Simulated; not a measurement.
# Single-point calculation, with input and output: W₄HS₈ (part 1 of 2)

W₄HS₈ (slab, 13 atoms in the cell), computed with DFT PBE+D3(BJ), scalar-relativistic, plane waves, PAW, PAW set soft_1, spin-polarised.

Figures and captions count atoms from 1; the log counts them from 0 in places.

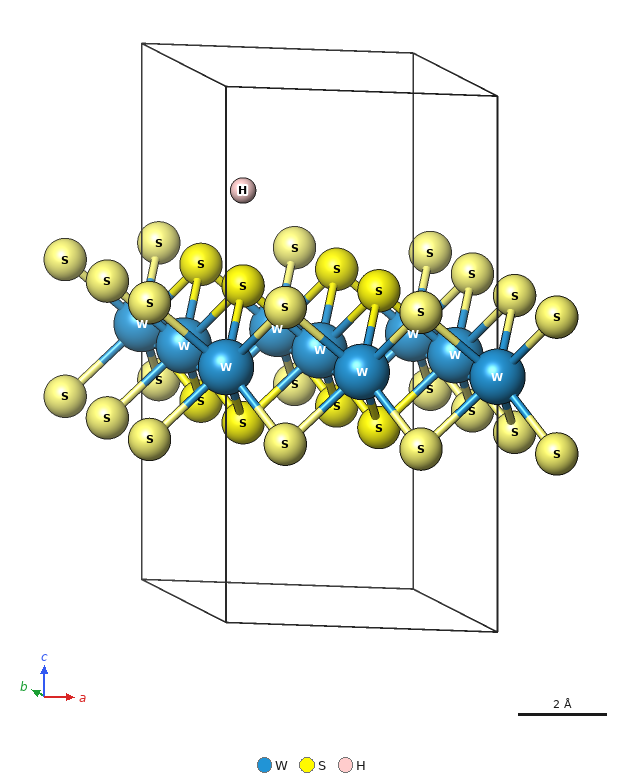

Figure 1. The structure (ball-and-stick view of the cell of the calculation, with the vacuum cut short, seen slightly off an axis; neighbours outside the cell are drawn fainter). An atom can appear more than once, as a periodic image.

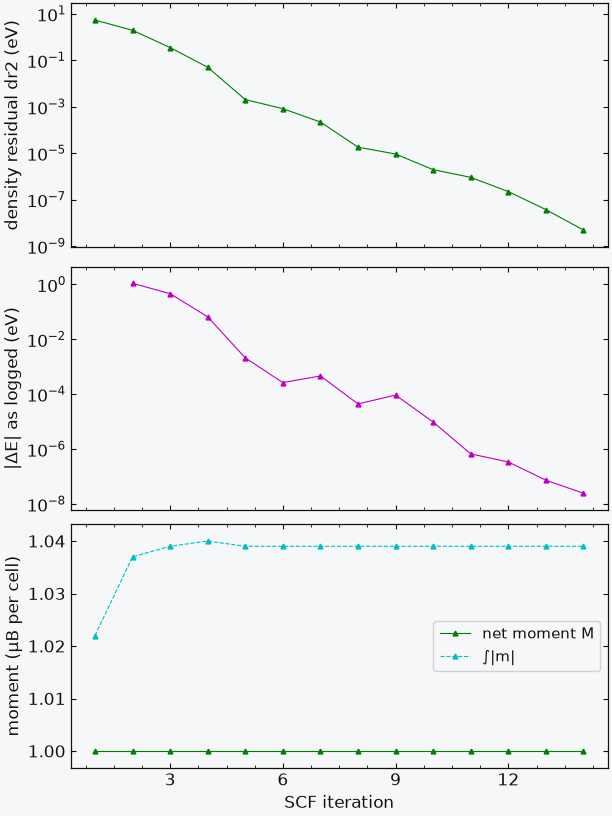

Figure 2. Convergence of the self-consistent field: density residual dr2, size of the energy change and magnetic moment against the SCF iteration. The residual falls at every step. The net moment stays at 1.0 μB per cell.

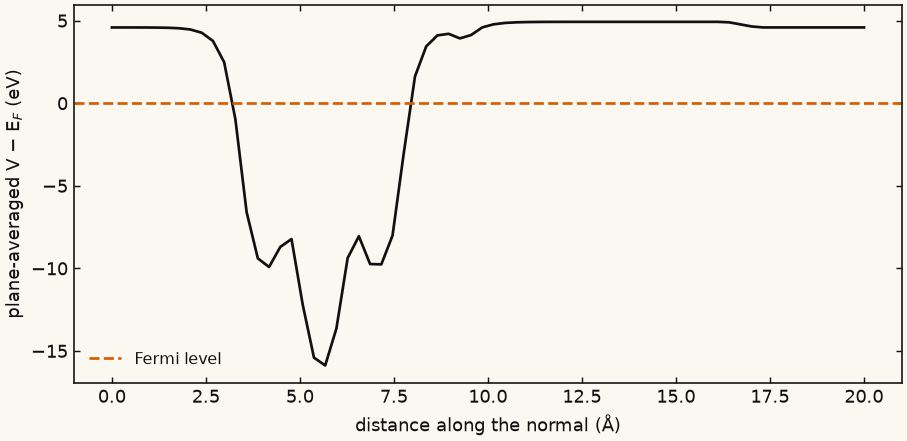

Figure 3. Plane average of the electrostatic potential energy of an electron across the cell, from the Fermi level. The vacuum level lies 4.93 eV above the Fermi level on the upper side and 4.59 eV on the lower.

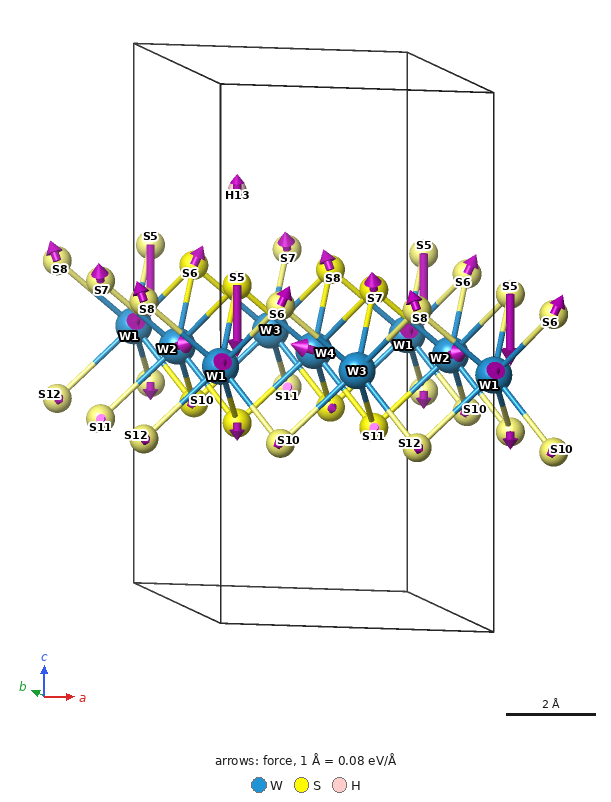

Figure 4. Forces on the atoms as pink arrows (ball-and-stick view of the cell of the calculation, with the vacuum cut short, seen slightly off an axis; neighbours outside the cell are drawn fainter; atoms are numbered from 1 in the order of the input). The largest act on S5 (0.13 eV/Å); W1, W2, W4 (0.05 eV/Å); S6, S7, S8 (0.04 eV/Å). The geometry is not a stationary point of this energy.

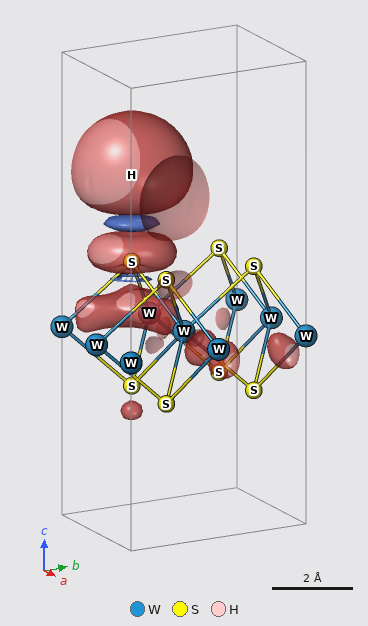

Figure 5. Isosurfaces of the spin density (up minus down) at +0.006 (red) and −0.006 e/Å³ (blue), seen slightly off an axis. Sticks mark near contacts. The spin density sits on H: +0.6 μB in one cell of 13 atoms. The cell of the calculation (13 atoms) carries 1.0 μB net. The fields are those of the smooth PAW valence density.

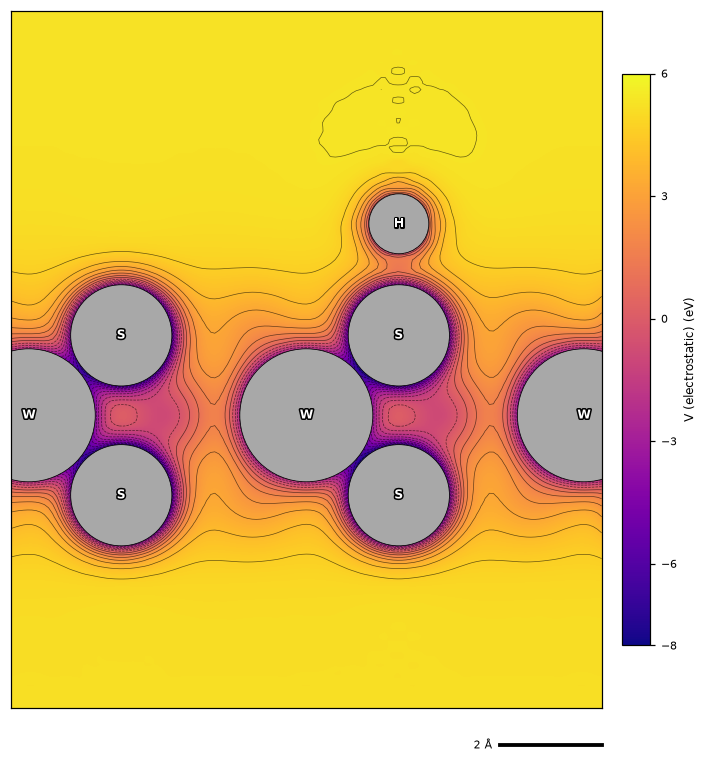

Figure 6. Electrostatic potential energy of an electron on the (110) plane of the calculation cell, a cut from vacuum to vacuum. Grey discs, where drawn, cover atomic cores. The section cuts through W, S and H sites.

The input that produced these results follows, with the program's output.

Input file:
```yaml
crystal:
  lattice:
    - [6.3191978095, 0.0, 0.0]
    - [-3.1595989048, 5.4725858346, 0.0]
    - [0.0, 0.0, 20.1518824825]
  atoms:
    - { symbol: W, position: [0.0, 0.0, 0.2766957998] }
    - { symbol: W, position: [0.0, 0.5, 0.2766957998] }
    - { symbol: W, position: [0.5, 0.0, 0.2766957998] }
    - { symbol: W, position: [0.5, 0.5, 0.2766957998] }
    - { symbol: S, position: [0.1666666667, 0.3333333333, 0.3548989772] }
    - { symbol: S, position: [0.1666666667, 0.8333333333, 0.3548989772] }
    - { symbol: S, position: [0.6666666667, 0.3333333333, 0.3548989772] }
    - { symbol: S, position: [0.6666666667, 0.8333333333, 0.3548989772] }
    - { symbol: S, position: [0.1666666667, 0.3333333333, 0.1984926224] }
    - { symbol: S, position: [0.1666666667, 0.8333333333, 0.1984926224] }
    - { symbol: S, position: [0.6666666667, 0.3333333333, 0.1984926224] }
    - { symbol: S, position: [0.6666666667, 0.8333333333, 0.1984926224] }
    - { symbol: H, position: [0.1666666667, 0.3333333333, 0.4640699196], spin: 1.0 }
basis:
  ecutwfc: 420
kpoints:
  mp_grid: { grid: [6, 6, 1] }
hamiltonian:
  xc: pbe
  pseudopotentials: { kind: paw, paw: { folder: soft_1 } }
  dispersion: d3bj
scf:
  occupations: { method: gaussian, width: 0.05 }
output:
  forces: true
  eigenvalues: true
  populations: true
  write_density: true
  write_potential: true
  elf: true
  volumetric_format: npy
magnetization:
  spin_polarized: true
efield:
  axis: 3
  dipole_correction: true
  ramp_width: 0.04
```

Run as:
```bash
dft run input.yaml --threads 2 --pin off --max-ram 6144MiB --backend cpu --events-out ev --progress --plain --runs-dir out
```

Log:
```
Engine: dft, x86_64-unknown-linux-gnu
Pseudopotentials: kind: paw
Pseudopotential: W, paw, valence charge 14, recommended cutoff 420 eV (normal), [file]
Pseudopotential: S, paw, valence charge 6, recommended cutoff 420 eV (normal), [file]
Pseudopotential: H, paw, valence charge 1, recommended cutoff 420 eV (normal), [file]
Functional definition: PBE
  parameter kappa = 0.804
  parameter beta = 0.06672455060314922
  exchange = pbe_x(kappa = kappa, mu = beta*pi^2/3)
  correlation = pbe_c(beta = beta)
Crystal: 13 atoms, lattice volume = 696.900 Å³
Basis set: ecut = 420 eV, 13651 PW (Γ), exchange–correlation on 90×90×270 points (8 copies of the dense FFT grid, shifted against one another)
Bands: 66, of which v1, the nominal top of the filled ones, is band 53 counted from 1 (52 counted from 0)
Symmetry: 6 space group operations
k-points: 7 of 36 (time reversal used)
Non-local potential: W, projectors of the file, l = 0: 3, l = 1: 2, l = 2: 2, l = 3: 1
Non-local potential: S, projectors of the file, l = 0: 2, l = 1: 2, l = 2: 1
Non-local potential: H, projectors of the file, l = 0: 2, l = 1: 1
PAW form: soft (Blöchl's): semilocal exchange-correlation on the pseudo side does not see the compensation charge
PAW one-centre angular grid: W, 590 points (default); XC on 64 Gauss nodes
PAW one-centre angular grid: S, 110 points (default); XC on 64 Gauss nodes
PAW one-centre angular grid: H, 110 points (default); XC on 64 Gauss nodes
Starting moments: Σ|m| = 1 μB on 1 of 13 sites
Initial wavefunctions: pseudopotential atomic-orbital guess
Functional: x = pbe(κ = 0.804, μ = 0.2195149727645171), c = pbe(β = 0.06672455060314922)
```

The PBE+D3(BJ) single point behind this (13 atoms in its input) took 27 s (wall time) on 2 threads of Intel Xeon 6975P-C (Granite Rapids), with a peak memory of 1.2 GiB. The host was shared with other jobs. The program was a development build.
